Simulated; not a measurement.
CHClInNO: single-point calculation

- system: CHClInNO, multiplicity 3
- method: wB97M-V/def2-SVP, UKS, core potentials def2-SVP

The run did not end well. The geometry is that of the parent species in another charge or spin state. The geometry comes from this level: PBE0-D4/def2-TZVP.

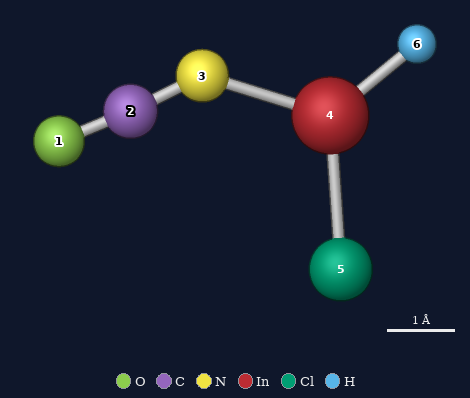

The structure (ball-and-stick view, seen on its broad side; atoms are numbered from 1 in the order of the input). Sticks mark near contacts. Bond lengths as drawn: Cl–In 2.32 Å, C–N 1.21 Å, C–O 1.17 Å, H–In 1.69 Å and In–N 2.02 Å.

The input
```yaml
crystal:
  periodic: [false, false, false]
  atoms:
    - {symbol: O, position_ang: [1.628000, -2.320400, 0.058100]}
    - {symbol: C, position_ang: [0.896600, -1.470900, 0.379300]}
    - {symbol: N, position_ang: [0.136700, -0.626900, 0.782100]}
    - {symbol: In, position_ang: [-0.744200, 1.027900, 0.031300]}
    - {symbol: Cl, position_ang: [-0.127000, 1.382000, -2.172000]}
    - {symbol: H, position_ang: [-1.790100, 2.008300, 0.921200]}
basis:
  gaussian:
    orbitals: def2-SVP
magnetization:
  spin_polarized: true
  initial_magnetization: 2
hamiltonian:
  xc: {name: wB97M-V}
accuracy: high
output: {orbitals: {seedname: orbitals}}
```

Hardware: 1 thread of Arm Neoverse V1, 24 GiB of memory available, shared host.

Launch command:
```bash
dft run input.yaml --threads 1 --pin off --max-ram 3480MiB --events-out events.jsonl --progress --plain --runs-dir runs
```

Log
```
Functional definition: wB97M-V
  name "wB97M-V"
  parameter omega = 0.3/bohr
  parameter cx = 0.15
  parameter cx01 = 1.007
  parameter cx10 = 0.259
  parameter css00 = 0.443
  parameter css04 = -1.437
  parameter css10 = -4.535
  parameter css20 = -3.390
  parameter css43 = 4.278
  parameter cos00 = 1.000
  parameter cos10 = 1.358
  parameter cos20 = 2.924
  parameter cos21 = -8.812
  parameter cos60 = -1.390
  parameter cos61 = 9.142
  parameter b = 6.0
  parameter c = 0.01
  gx(w, u) = 1 - cx + cx01*u + cx10*w
  gss(w, u) = css00 + css04*u^4 + css10*w + css20*w^2 + css43*w^4*u^3
  gos(w, u) = cos00 + cos10*w + (cos20 + cos21*u)*w^2 + (cos60 + cos61*u)*w^6
  exchange = spin_sum(e_x_unif_sr(omega)*gx(b97_w, b97_u_x)) + cx*exact_x_sr(omega) + exact_x_lr(omega)
  correlation = spin_sum(e_c_pw_mod_same_spin*gss(b97_w, b97_u_same))
      + integral(e_c_pw_mod_opposite_spin*gos(b97_w_opposite, b97_u_opposite)) + vv10(b, c)
2019 factors; integrals over basis functions are off by at most 7.1e-9 eV
382 factors; integrals over basis functions are off by at most 1.8e-9 eV
mean field evaluation 1: about -22266.1823 eV, gradient 3.4e1 eV
mean field evaluation 2: about -22259.2654 eV, gradient 5.0e1 eV
mean field evaluation 4: about -22271.2332 eV, gradient 3.7e0 eV
mean field evaluation 8: about -22271.4827 eV, gradient 9.7e-1 eV
mean field evaluation 16: about -22271.5156 eV, gradient 8.3e-2 eV
mean field evaluation 32: about -22271.8480 eV, gradient 3.8e-1 eV
```

What the run reported

- outcome: stopped at the time limit
- wall time: 6.4 min
- peak memory: 1.2 GiB

What went wrong

The run was cut off by its time limit, so the output is incomplete.
